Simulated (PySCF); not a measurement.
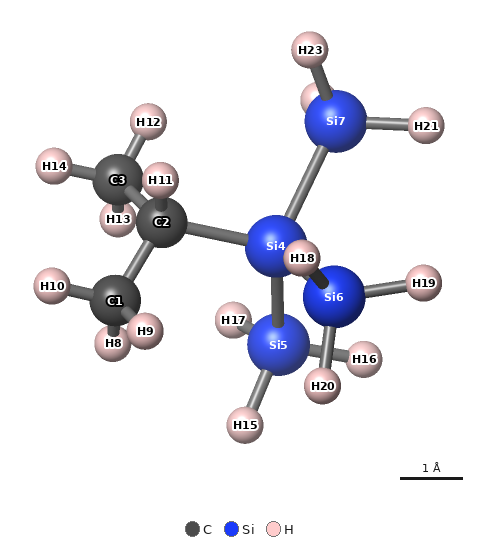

Fig. 1: The structure (ball-and-stick view, seen at a tilt; atoms are numbered from 1 in the order of the input). Bond lengths as drawn: C–C 1.52 Å, C–H 1.09 to 1.10 Å, C–Si 1.94 Å, H–Si 1.46 to 1.47 Å and Si–Si 2.34 Å.

C3H16Si4: NMR shielding calculation

The run: NMR shielding calculation of C3H16Si4, SMILES CC(C)[Si]([SiH3])([SiH3])[SiH3]. Method and program: GIAO PBE0/pcSseg-1 NMR shielding, non-relativistic, gas phase (PySCF 2.14.0).

The geometry comes from this level: GFN2-xTB. It belongs to a series of runs on one base structure; here: constitutional isomer. Figures and captions count atoms from 1; the log counts them from 0 in places.

**The program's output**
```
coarse grid: 19680 points
cycle   1  E = -1281.1290678421  dE = -1.143e-02  |g| = 3.809e-01  |ddm| = 4.101e+00
cycle   2  E = -1281.1118157753  dE =  1.725e-02  |g| = 4.574e-01  |ddm| = 7.815e-01
cycle   3  E = -1281.1680032378  dE = -5.619e-02  |g| = 5.251e-02  |ddm| = 5.001e-01
cycle   4  E = -1281.1686197608  dE = -6.165e-04  |g| = 2.285e-02  |ddm| = 8.436e-02
cycle   5  E = -1281.1687490284  dE = -1.293e-04  |g| = 4.581e-03  |ddm| = 2.602e-02
cycle   6  E = -1281.1687539125  dE = -4.884e-06  |g| = 6.823e-04  |ddm| = 5.990e-03
final grid: 167280 points
cycle   7  E = -1281.2077583979  dE = -3.679e-05  |g| = 7.358e-03  |ddm| = 2.967e-02
cycle   8  E = -1281.2077495421  dE =  8.856e-06  |g| = 9.202e-03  |ddm| = 1.578e-02
cycle   9  E = -1281.2077719339  dE = -2.239e-05  |g| = 8.289e-04  |ddm| = 9.598e-03
cycle  10  E = -1281.2077720964  dE = -1.625e-07  |g| = 2.399e-04  |ddm| = 1.187e-03
cycle  11  E = -1281.2077721104  dE = -1.393e-08  |g| = 3.791e-05  |ddm| = 2.134e-04
cycle  12  E = -1281.2077721107  dE = -3.120e-10  |g| = 1.068e-05  |ddm| = 6.993e-05
```

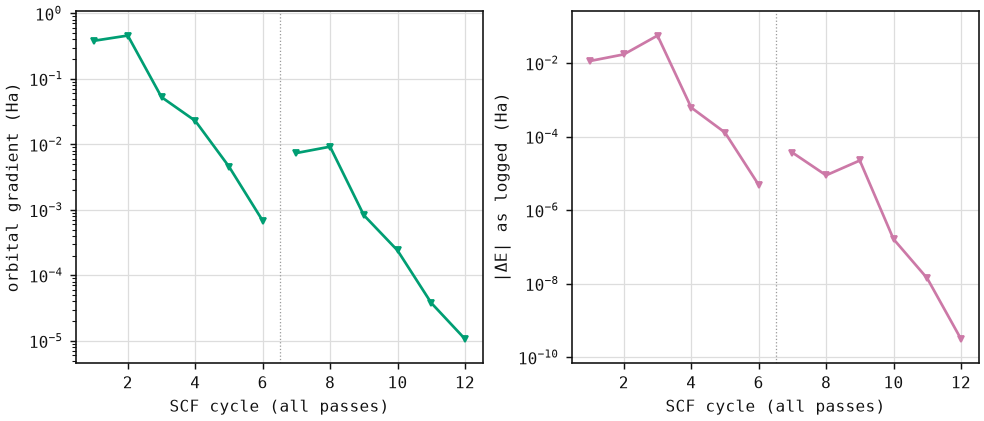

Fig. 2: Convergence of the self-consistent field: orbital gradient and size of the energy change against the SCF cycle. The dotted line marks the change from a coarse to the final integration grid. The first 6 cycles use a coarse grid, the final grid takes over at cycle 7, and the field converges after 12 cycles in all.

```
converged SCF energy = -1281.2077721107

GIAO shielding tensors (ppm)
atom      isotropic    diamagn.    paramagn.     s11        s22        s33       span
  0 C      161.456     249.891     -88.435    147.093    153.223    184.052     36.959
  1 C      166.627     251.759     -85.132    163.995    165.875    170.011      6.016
  2 C      161.877     249.555     -87.678    145.762    155.148    184.722     38.959
  3 Si     429.251     883.830    -454.579    390.187    396.600    500.967    110.780
  4 Si     467.729     881.246    -413.516    446.407    472.203    484.578     38.171
  5 Si     459.085     881.157    -422.072    436.014    455.503    485.738     49.724
  6 Si     460.303     881.234    -420.931    441.594    454.886    484.430     42.836
  7 H       30.852      32.411      -1.559     26.368     30.775     35.413      9.045
  8 H       30.451      32.194      -1.743     24.811     30.318     36.226     11.415
  9 H       30.352      30.660      -0.308     25.704     27.172     38.179     12.475
 10 H       30.518      34.612      -4.095     27.521     28.197     35.835      8.313
 11 H       30.482      32.039      -1.557     24.707     30.379     36.360     11.652
 12 H       30.736      32.398      -1.661     26.287     30.546     35.375      9.088
 13 H       30.395      30.606      -0.211     25.721     27.300     38.164     12.443
 14 H       28.100      29.905      -1.804     24.360     26.168     33.774      9.414
 15 H       28.381      29.670      -1.289     24.744     25.928     34.471      9.726
 16 H       28.052      29.891      -1.839     24.229     26.301     33.627      9.399
 17 H       28.159      29.976      -1.817     24.547     26.089     33.842      9.295
 18 H       28.252      29.668      -1.416     24.338     26.024     34.394     10.056
 19 H       28.076      29.755      -1.679     24.306     26.215     33.706      9.401
 20 H       28.284      29.729      -1.445     24.442     25.967     34.444     10.002
 21 H       28.098      29.854      -1.756     24.384     26.242     33.669      9.285
 22 H       28.153      30.035      -1.882     24.598     25.964     33.899      9.301
```

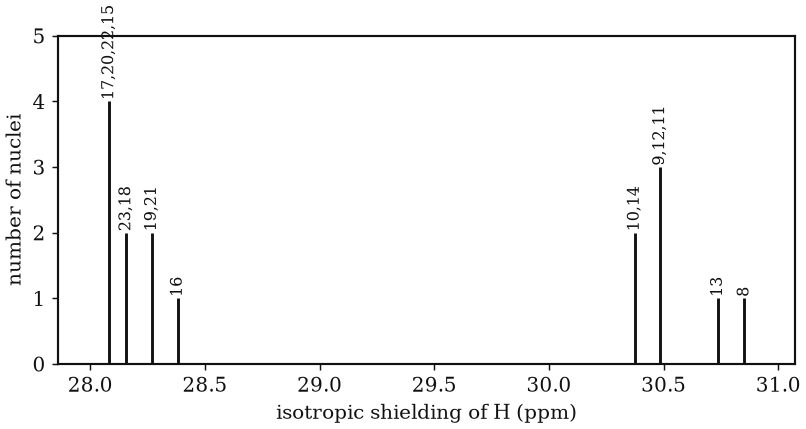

Fig. 3: Isotropic shieldings of the hydrogen nuclei in this fixed geometry, labelled by atom number; shielding grows to the right, so chemical shift grows to the left. The least shielded is H17 (28.1 ppm), the most shielded H8 (30.9 ppm).

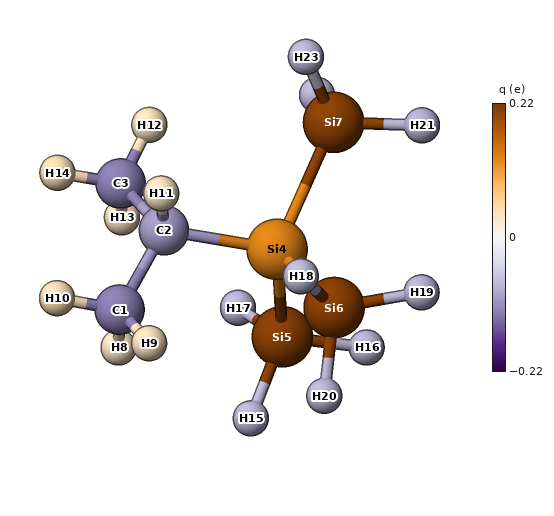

Fig. 4: Hirshfeld charges, as the colour of each atom (ball-and-stick view, seen at a tilt; atoms are numbered from 1 in the order of the input). By element: C −0.12 to −0.10, Si +0.13 to +0.21 and H −0.08 to +0.04 e.

This output came from the following input.

**The input**
```
{"job": {"kind": "nmr", "xc": "PBE0", "basis": "pcSseg-1"}, "charge": 0, "multiplicity": 1}
C      1.721267    -1.439094    -0.254139
C      1.135329    -0.078530    -0.614135
C      2.018274     1.034297    -0.061350
Si    -0.698915     0.083725    -0.001291
Si    -0.723124    -0.273892     2.315997
Si    -1.905043    -1.556272    -1.162408
Si    -1.396105     2.251384    -0.551394
H      1.774103    -1.557633     0.827273
H      1.111410    -2.245753    -0.658153
H      2.730200    -1.544660    -0.653430
H      1.139515     0.005820    -1.707863
H      1.647952     2.012383    -0.364461
H      2.043602     0.999021     1.026917
H      3.041350     0.932811    -0.424540
H     -0.348143    -1.633361     2.718546
H     -2.073673    -0.051633     2.839581
H      0.160399     0.616798     3.076172
H     -1.442798    -1.779621    -2.535831
H     -3.318019    -1.184900    -1.260683
H     -1.873571    -2.870581    -0.513393
H     -2.858744     2.326829    -0.573128
H     -0.950273     3.266605     0.407709
H     -0.939745     2.713243    -1.865916
```

The first line tells a small driver script what to run in PySCF; the rest is the geometry in Å.

Launch command:
```bash
OMP_NUM_THREADS=1 python <driver script> task.json out
```

**Key numbers**

```tsv
quantity	value
outcome	converged
total energy	−1281.207772 hartree
HOMO	−7.98 eV
LUMO	−0.72 eV
dipole moment	1.17 D
isotropic shielding, C	161.5 to 166.6 ppm
isotropic shielding, Si	429.3 to 467.7 ppm
isotropic shielding, H	28.1 to 30.9 ppm
hardware	1 CPU thread, shared host
wall time	46 s
peak memory	0.96 GiB
```

Hardware: one thread of Arm Neoverse V2. The machine was shared with other jobs.
